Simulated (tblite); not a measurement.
# One shape, several levels: CH6ClNOSi (SMILES CO[SiH](N)Cl)

Aim: a comparison of 3 runs (GFN2-xTB, GFN1-xTB, IPEA1-xTB) of CH6ClNOSi. The job is set up through a Python script.

Program for the calculation: tblite 0.8.0.

34 further runs of the same task are left out: 34 set aside as unsound or not needed.

## 1. The system as given

CH6ClNOSi has 11 atoms, charge 0, and is taken as a singlet. SMILES: `CO[SiH](N)Cl`. The Si3–Cl5 distance was set to 2.677 Å, away from the relaxed value.

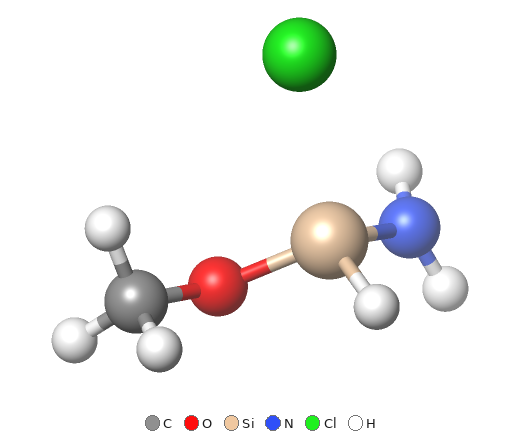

Viewed from a chosen angle; carbon grey, oxygen red, silicon light orange, nitrogen blue, chlorine green, hydrogen white.

## 2. Energy and gradient at GFN2-xTB (run 1)

Input file start.xyz:

```xyz
11

C     -1.643243     1.100762    -0.386557
O     -0.937543    -0.048238    -0.801357
Si     0.018857    -0.938038     0.175643
N      0.770157    -2.218438    -0.631357
Cl     1.933600     0.671600     1.129700
H     -0.955643     1.911362    -0.126557
H     -2.281143     0.890462     0.479543
H     -2.276343     1.426462    -1.212957
H     -0.772743    -1.451838     1.314443
H      0.258157    -3.056538    -0.852657
H      1.532757    -2.059038    -1.268857
```

Input file script.py:

```python
import json
import numpy as np
from tblite.interface import Calculator
from tblite.interface import symbols_to_numbers

symbols = list(map(str, np.loadtxt("start.xyz", skiprows=2, usecols=0, dtype=str, ndmin=1)))
numbers = np.array(symbols_to_numbers(symbols))
positions = np.loadtxt("start.xyz", skiprows=2, usecols=(1, 2, 3), ndmin=2) / 0.5291772

tb = Calculator("GFN2-xTB", numbers, positions, charge=0, uhf=0)
tb.set("accuracy", 0.1)
result = tb.singlepoint()

print(f"E(total): {result.get('energy') * 27.211386:.8f} eV")
eps = np.atleast_2d(result.get("orbital-energies")) * 27.211386
occ = np.atleast_2d(result.get("orbital-occupations"))
filled = occ.sum(axis=0) if eps.shape[0] == 1 else occ[0]
homo = np.nonzero(filled > 0.5)[0].max()
print("  MO   occupation   energy/eV")
for i in range(max(0, homo - 4), min(eps.shape[1], homo + 5)):
    print(f"{i + 1:4d} {filled[i]:10.4f} {eps[0, i]:12.4f}")
mu = result.get("dipole") * 2.541746
print(f"|mu|: {np.linalg.norm(mu):.4f} D, components " + " ".join(f"{c:.4f}" for c in mu))
q = result.get("charges")
g = result.get("gradient")
print("atom     charge      dE/dx        dE/dy        dE/dz   (Eh/bohr)")
for i, s in enumerate(symbols):
    print(f"{s:<2}{i + 1:<3} {q[i]:9.4f} {g[i, 0]:12.7f} {g[i, 1]:12.7f} {g[i, 2]:12.7f}")
print(f"gradient norm {np.linalg.norm(g):.6f} Eh/bohr")
out = {k: np.asarray(result.get(k)).tolist() for k in ("energy", "gradient", "charges", "dipole", "orbital-energies", "orbital-occupations")}
out.update(symbols=symbols, positions=(positions * 0.529177210903).tolist())
json.dump(out, open("results.json", "w"))
```

The run is started by

```sh
$ python script.py
```

The program printed:

```text
------------------------------------------------------------
  cycle        total energy    energy error   density error
------------------------------------------------------------
      1     -18.16570041344  -1.8302644E+01   3.0704021E-01
      2     -18.47882927837  -3.1312886E-01   1.0730575E-01
      3     -18.49871374303  -1.9884465E-02   8.6988300E-02
      4     -18.51826139085  -1.9547648E-02   4.3200370E-02
      5     -18.52425213876  -5.9907479E-03   2.9395706E-02
      6     -18.52636234395  -2.1102052E-03   8.0361925E-03
      7     -18.52647335574  -1.1101179E-04   4.6568948E-03
      8     -18.52641328182   6.0073922E-05   6.4552901E-03
      9     -18.52654279329  -1.2951148E-04   1.9551729E-03
     10     -18.52655567618  -1.2882886E-05   6.0611548E-04
     11     -18.52655574579  -6.9612625E-08   3.9620749E-04
     12     -18.52655602708  -2.8128537E-07   2.0197212E-04
     13     -18.52655621614  -1.8905887E-07   7.0152182E-05
     14     -18.52655622998  -1.3846819E-08   4.5941787E-05
     15     -18.52655624300  -1.3020045E-08   1.8164985E-05
     16     -18.52655624475  -1.7422295E-09   8.3428930E-06
     17     -18.52655624514  -3.9555559E-10   2.3835305E-06
     18     -18.52655624519  -4.5321968E-11   1.1086877E-06
------------------------------------------------------------

 total:                                   0.019 sec
E(total): -504.13327324 eV
  MO   occupation   energy/eV
  12     2.0000     -12.3342
  13     2.0000     -11.5746
  14     2.0000     -10.7776
  15     2.0000     -10.2020
  16     2.0000     -10.1882
  17     0.0000      -6.8751
  18     0.0000      -4.7051
  19     0.0000      -4.1668
  20     0.0000      -2.1592
|mu|: 5.0773 D, components -3.8178 -2.6018 -2.1058
atom     charge      dE/dx        dE/dy        dE/dz   (Eh/bohr)
C 1      0.0252    0.0028337   -0.0038402    0.0017362
O 2     -0.3077   -0.0091773   -0.0009803   -0.0131623
Si3      0.6000   -0.0081746   -0.0207933   -0.0152035
N 4     -0.3665   -0.0042018    0.0003691    0.0030730
Cl5     -0.4911    0.0330933    0.0268114    0.0166632
H 6      0.0631    0.0001206    0.0031480    0.0003009
H 7      0.0429   -0.0027019    0.0006075    0.0019470
H 8      0.0652   -0.0009776    0.0012014    0.0009634
H 9     -0.0064   -0.0092974   -0.0059483    0.0037158
H 10     0.1805   -0.0010406   -0.0010334   -0.0000512
H 11     0.1948   -0.0004764    0.0004580    0.0000174
gradient norm 0.057415 Eh/bohr
```

Run time: 0.23 s. Hardware: 1 thread of Intel Xeon at 2.50GHz (Skylake/Cascade Lake), shared host.

## 3. Energy and gradient at GFN1-xTB (run 2)

Input file molecule.xyz:

```xyz
11

C     -1.643243     1.100762    -0.386557
O     -0.937543    -0.048238    -0.801357
Si     0.018857    -0.938038     0.175643
N      0.770157    -2.218438    -0.631357
Cl     1.933600     0.671600     1.129700
H     -0.955643     1.911362    -0.126557
H     -2.281143     0.890462     0.479543
H     -2.276343     1.426462    -1.212957
H     -0.772743    -1.451838     1.314443
H      0.258157    -3.056538    -0.852657
H      1.532757    -2.059038    -1.268857
```

Input file script.py:

```python
"""GFN1-xTB energy and gradient"""
import json
import numpy as np
from tblite.interface import Calculator
from tblite.interface import symbols_to_numbers

symbols = list(map(str, np.loadtxt("molecule.xyz", skiprows=2, usecols=0, dtype=str, ndmin=1)))
numbers = np.array(symbols_to_numbers(symbols))
positions = np.loadtxt("molecule.xyz", skiprows=2, usecols=(1, 2, 3), ndmin=2) / 0.5291772

tb = Calculator("GFN1-xTB", numbers, positions, charge=0, uhf=0)
tb.set("accuracy", 0.1)
res = tb.singlepoint()

print(f"total energy: {res.get('energy'):.8f} Eh")
eps = np.atleast_2d(res.get("orbital-energies")) * 27.211386
occ = np.atleast_2d(res.get("orbital-occupations"))
filled = occ.sum(axis=0) if eps.shape[0] == 1 else occ[0]
homo = np.nonzero(filled > 0.5)[0].max()
print(f"HOMO {eps[0, homo]:.4f} eV")
if homo + 1 < eps.shape[1]:
    print(f"LUMO {eps[0, homo + 1]:.4f} eV, gap {eps[0, homo + 1] - eps[0, homo]:.4f} eV")
mu = res.get("dipole") * 2.541746
print(f"|mu|: {np.linalg.norm(mu):.4f} D, components " + " ".join(f"{c:.4f}" for c in mu))
q = res.get("charges")
g = res.get("gradient")
print("atom     charge      dE/dx        dE/dy        dE/dz   (Eh/bohr)")
for i, s in enumerate(symbols):
    print(f"{s:<2}{i + 1:<3} {q[i]:9.4f} {g[i, 0]:12.7f} {g[i, 1]:12.7f} {g[i, 2]:12.7f}")
print(f"gradient norm {np.linalg.norm(g):.6f} Eh/bohr")
out = {k: np.asarray(res.get(k)).tolist() for k in ("energy", "gradient", "charges", "dipole", "orbital-energies", "orbital-occupations")}
out.update(symbols=symbols, positions=(positions * 0.529177210903).tolist())
json.dump(out, open("results.json", "w"))
```

The run is started by

```sh
$ python script.py
```

The program printed:

```text
------------------------------------------------------------
  cycle        total energy    energy error   density error
------------------------------------------------------------
      1     -19.27974082140  -1.9414469E+01   5.8687391E-01
      2     -19.46641016644  -1.8666935E-01   3.0157759E-01
      3     -19.46151678307   4.8933834E-03   1.3037328E-01
      4     -19.46970150265  -8.1847196E-03   4.7151854E-02
      5     -19.47628503673  -6.5835341E-03   1.0104987E-02
      6     -19.47650928280  -2.2424607E-04   7.1557000E-03
      7     -19.47670702109  -1.9773829E-04   2.9977586E-04
      8     -19.47670709186  -7.0776952E-08   1.2814793E-04
      9     -19.47670715768  -6.5817400E-08   1.9337994E-05
     10     -19.47670715739   2.8925840E-10   1.1460058E-05
     11     -19.47670715790  -5.1181459E-10   3.6313037E-06
     12     -19.47670715795  -4.6018300E-11   1.3435762E-06
------------------------------------------------------------

 total:                                   0.019 sec
total energy: -19.47670716 Eh
HOMO -11.6319 eV
LUMO -6.8519 eV, gap 4.7799 eV
|mu|: 5.5264 D, components -4.1096 -2.7878 -2.4249
atom     charge      dE/dx        dE/dy        dE/dz   (Eh/bohr)
C 1      0.1789    0.0115584   -0.0143646    0.0053888
O 2     -0.3900   -0.0144376    0.0033826   -0.0208449
Si3      0.5439   -0.0239648   -0.0204482   -0.0213870
N 4     -0.4539   -0.0016435   -0.0068645    0.0020287
Cl5     -0.4119    0.0466671    0.0390720    0.0232969
H 6      0.0409   -0.0001491    0.0006170    0.0002891
H 7      0.0248   -0.0008311    0.0000886    0.0006807
H 8      0.0273    0.0023303   -0.0020608    0.0021008
H 9     -0.0132   -0.0118963   -0.0084693    0.0073577
H 10     0.2230   -0.0048939    0.0027965    0.0006364
H 11     0.2301   -0.0027397    0.0062507    0.0004529
gradient norm 0.084477 Eh/bohr
```

Wall time 0.31 s (1 thread of Intel Xeon at 2.50GHz (Skylake/Cascade Lake), shared host).

## 4. Energy and gradient at IPEA1-xTB (run 3)

Input file run.py:

```python
# IPEA1-xTB energy and gradient
import json
import numpy as np
from tblite.interface import Calculator

symbols = ["C", "O", "Si", "N", "Cl", "H", "H", "H", "H", "H", "H"]
numbers = np.array([6, 8, 14, 7, 17, 1, 1, 1, 1, 1, 1])
positions = np.array([  # bohr
    [-3.105279, 2.080139, -0.730487],
    [-1.771700, -0.091157, -1.514345],
    [0.035635, -1.772635, 0.331917],
    [1.455386, -4.192240, -1.193092],
    [3.653974, 1.269140, 2.134824],
    [-1.805904, 3.611951, -0.239158],
    [-4.310736, 1.682729, 0.906205],
    [-4.301665, 2.695623, -2.292157],
    [-1.460273, -2.743576, 2.483937],
    [0.487846, -5.776020, -1.611288],
    [2.896491, -3.891018, -2.397792],
])

calc = Calculator("IPEA1-xTB", numbers, positions, charge=0, uhf=0)
calc.set("verbosity", 0)
calc.set("accuracy", 0.1)
calc.add("spin-polarization", 1.0)
wfn = calc.singlepoint()

print(f"total energy: {wfn.get('energy') * 627.5095:.8f} kcal/mol")
eps = np.atleast_2d(wfn.get("orbital-energies")) * 27.211386
occ = np.atleast_2d(wfn.get("orbital-occupations"))
filled = occ.sum(axis=0) if eps.shape[0] == 1 else occ[0]
homo = np.nonzero(filled > 0.5)[0].max()
print(f"HOMO {eps[0, homo]:.4f} eV")
if homo + 1 < eps.shape[1]:
    print(f"LUMO {eps[0, homo + 1]:.4f} eV, gap {eps[0, homo + 1] - eps[0, homo]:.4f} eV")
mu = wfn.get("dipole") * 2.541746
print(f"dipole: {np.linalg.norm(mu):.4f} D, components " + " ".join(f"{c:.4f}" for c in mu))
q = wfn.get("charges")
g = wfn.get("gradient")
print("atom     charge      dE/dx        dE/dy        dE/dz   (Eh/bohr)")
for i, s in enumerate(symbols):
    print(f"{s:<2}{i + 1:<3} {q[i]:9.4f} {g[i, 0]:12.7f} {g[i, 1]:12.7f} {g[i, 2]:12.7f}")
print(f"gradient norm {np.linalg.norm(g):.6f} Eh/bohr")
out = {k: np.asarray(wfn.get(k)).tolist() for k in ("energy", "gradient", "charges", "dipole", "orbital-energies", "orbital-occupations")}
out.update(symbols=symbols, positions=(positions * 0.529177210903).tolist())
json.dump(out, open("results.json", "w"))
```

The run is started by

```sh
$ python run.py
```

The program printed:

```text
total energy: -13025.99043547 kcal/mol
HOMO -11.9645 eV
LUMO -7.1029 eV, gap 4.8616 eV
dipole: 6.5897 D, components -4.6492 -3.5525 -3.0312
atom     charge      dE/dx        dE/dy        dE/dz   (Eh/bohr)
C 1      0.0391    0.0115023   -0.0121812    0.0094519
O 2     -0.2293   -0.0318765    0.0127578   -0.0417940
Si3      0.3933   -0.0073940   -0.0287736   -0.0142285
N 4     -0.3099    0.0096754   -0.0283398   -0.0090918
Cl5     -0.4442    0.0549650    0.0470934    0.0276433
H 6      0.0543    0.0016677    0.0025353    0.0001874
H 7      0.0478   -0.0030404   -0.0005134    0.0025803
H 8      0.0428    0.0018672   -0.0020767    0.0007024
H 9      0.0096   -0.0218809   -0.0124609    0.0150097
H 10     0.1960   -0.0034906    0.0130592    0.0030637
H 11     0.2006   -0.0119952    0.0088999    0.0064756
gradient norm 0.112754 Eh/bohr
```

Run time: 0.22 s. Hardware: 1 thread of Intel Xeon at 2.50GHz (Skylake/Cascade Lake), shared host.

## 5. Overview of the runs

```csv
run,level,spin polarization,energy (Eh),dipole moment (D),HOMO energy (eV),LUMO energy (eV),wall time
1,GFN2-xTB,–,-18.526556,5.08,-10.19,-6.88,0.23 s
2,GFN1-xTB,–,-19.476707,5.53,-11.63,-6.85,0.31 s
3,IPEA1-xTB,1,-20.758236,6.59,-11.96,-7.10,0.22 s
```

## 6. What came out

| quantity | value |
| --- | --- |
| run 3: total energy | -20.75824 Eh |
| run 3: dipole moment | 6.59 D |
| run 3: HOMO energy | -11.96 eV |
| run 3: LUMO energy | -7.10 eV |
| run 3: HOMO–LUMO gap | 4.86 eV |
| run 3: largest force on an atom | 3.984 eV/Å |

**Reading.** The dipole moment (its size) runs from 5.08 D (GFN2-xTB) to 6.59 D (IPEA1-xTB). The HOMO–LUMO gap runs from 3.31 eV (GFN2-xTB) to 4.86 eV (IPEA1-xTB). Force-field and semi-empirical energies have zeros of their own, so their totals don't compare. All runs together took 0.76 s, the longest 0.31 s.
